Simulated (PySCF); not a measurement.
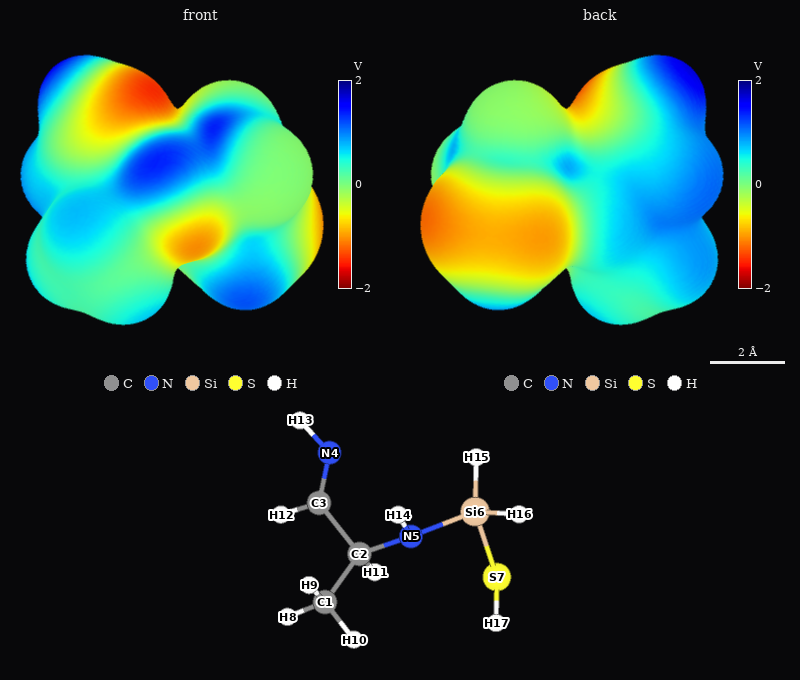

Figure. C3H10N2SSi. The electrostatic potential painted on the density surface at 0.002 e/bohr³, seen from the front and from behind; the colour scale runs from red (negative) to blue (positive). The bare structure is drawn below in the same view.

Geometry: GFN2-xTB.

Method: PySCF, PBE0/pcSseg-1, SCF density, gas phase, non-relativistic.

Input file:

```
{"job": {"kind": "nmr", "xc": "PBE0", "basis": "pcSseg-1"}, "charge": 0, "multiplicity": 1}
C     -0.426601    -1.935077     0.199090
C     -0.278303    -0.507420    -0.342540
C     -1.633377     0.031529    -0.703571
N     -2.086513     1.047928    -0.127295
N      0.414273     0.324068     0.614627
Si     1.406175     1.650736     0.166273
S      2.754713     0.866240    -1.324679
H     -0.904531    -2.575680    -0.537616
H     -1.027073    -1.929626     1.106350
H      0.554673    -2.338398     0.433096
H      0.323746    -0.542862    -1.259520
H     -2.155524    -0.549260    -1.476893
H     -3.013037     1.349568    -0.419147
H     -0.169693     0.471835     1.425902
H      0.849741     2.811727    -0.515002
H      2.169743     1.969327     1.364145
H      3.214592    -0.132608    -0.587877
```

Run with:

```sh
OMP_NUM_THREADS=1 python probes_run.py task.json out
```

Describe the electrostatic potential map.

The most negative region (about −1.4 V) lies over N4, the most positive (about +1.6 V) over H13. N4 is a likely acceptor of a hydrogen bond.

Time and hardware: the PBE0/pcSseg-1 NMR shielding run behind this (17 atoms in its input) took 67 s of wall time on one thread of Arm Neoverse N1, with a peak memory of 0.83 GiB. The host was shared with other jobs.
